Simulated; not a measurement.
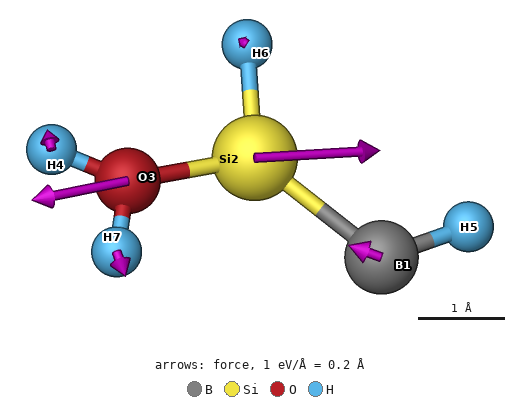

Starting geometry of BSiH4O (multiplicity 2) with the computed forces as purple arrows. A ball-and-stick model, seen at a tilt.

The calculation used an electronic-structure code, UKS PBE-D4/def2-SVP.

The input:
```yaml
crystal:
  periodic: [false, false, false]
  atoms:
    - {symbol: B, position_ang: [-1.096707, 0.434027, -0.564074]}
    - {symbol: Si, position_ang: [0.389622, 0.144339, 0.578796]}
    - {symbol: O, position_ang: [1.573407, -0.968000, 0.370422]}
    - {symbol: H, position_ang: [2.383045, -1.335206, 0.758425]}
    - {symbol: H, position_ang: [-1.868704, 1.293240, -0.257255]}
    - {symbol: H, position_ang: [0.748959, 0.844136, 1.832223]}
    - {symbol: H, position_ang: [1.502576, -1.525136, -0.408617]}
basis:
  gaussian: {orbitals: def2-SVP}
magnetization: {spin_polarized: true, initial_magnetization: 1}
hamiltonian: {xc: pbe, dispersion: d4}
relax: {f_tol: 0.03, max_steps: 250}
```

Launched with:
```bash
dft run in.yaml --threads 2 --pin off --events-out ev --progress --plain --max-ram 4352MiB
```

> What follows when this structure is relaxed?

It isn't relaxed: the largest force vector, on Si2, is 7.86 eV/Å. The final displacements have little in common with the starting forces (cosine between the two patterns 0.06). Over 17 geometry steps the energy falls by 2.047 eV. The largest force component goes from 6.1 to 0.013 eV/Å. The largest move after the best rigid fit is that of H4, 1.10 Å. Largest moves by element: H 1.10 Å, Si 0.84 Å, B 0.51 Å, O 0.24 Å. Among the contacts that change: Si2–O3 1.638 → 2.181 Å, Si2–H6 1.480 → 1.517 Å, O3–H7 0.960 → 0.987 Å, B1–H5 1.195 → 1.209 Å. Among the angles between lasting bonds that change: Si2–B1–H5 117.5° → 159.2°, Si2–O3–H4 144.1° → 104.0°, B1–Si2–O3 126.4° → 96.9°. The run took 31 s on 2 threads of Arm Neoverse V1, on a shared host.
